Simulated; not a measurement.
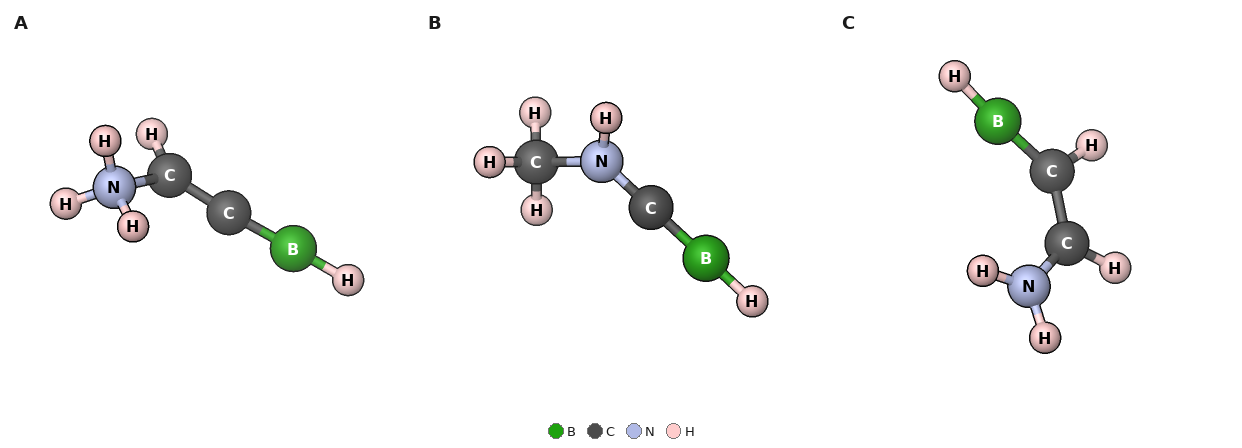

3 stationary structures of one formula. State: charge +1, singlet. Geometries: PBE0-D4/def2-TZVP. Electronic energies: r2SCAN-D4/def2-TZVPP, without zero-point energy. No frequency run is at hand to confirm each as a minimum. Each is one conformer, not always the lowest.

**Which structure is the most stable?**

C is lowest; A lies 31.0 kcal/mol above it, B lies 42.9 kcal/mol above it.

Run times: 3 timed runs behind this (r2SCAN-D4/def2-TZVPP; inputs of 9 atoms) took 3.3 to 3.6 s of wall time each, on 2 threads of Arm Neoverse V2. The hosts were shared, so the times are rough. The program was a development build.
